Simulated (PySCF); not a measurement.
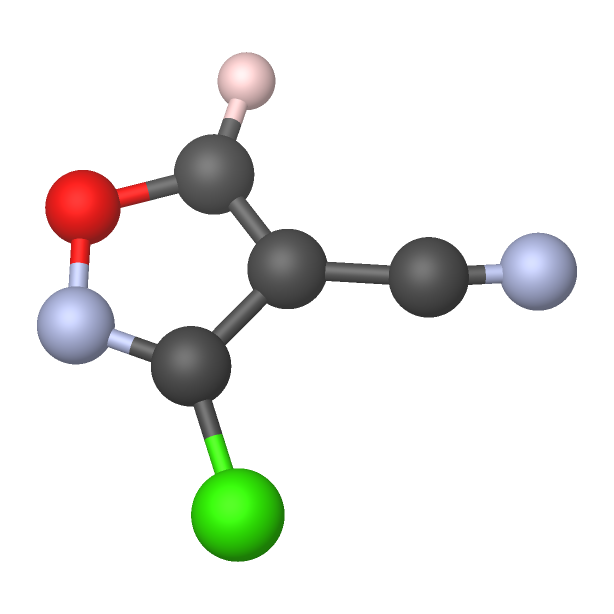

Colours: nitrogen light blue, carbon dark grey, oxygen red, chlorine green, hydrogen pink.

Geometry: a frame of a GFN2-xTB molecular-dynamics simulation, not a minimum.

Describe the molecule.

It has 9 atoms: 4 carbon, 1 hydrogen, 1 chlorine, 2 nitrogen and 1 oxygen (C4HClN2O). Its SMILES string is `N#Cc1conc1Cl`. Independent rings (smallest set): 1 of 5 members, 1 of them aromatic. Among its groups: nitrile, C–Cl bond. Coordination, clear cases only: 3 C trigonal planar; 1 O bent; 1 N bent.

Timing: the PBE0/pcSseg-1 NMR shielding run behind this (9 atoms in its input) took 40 s of wall time on one thread (processor not recorded).
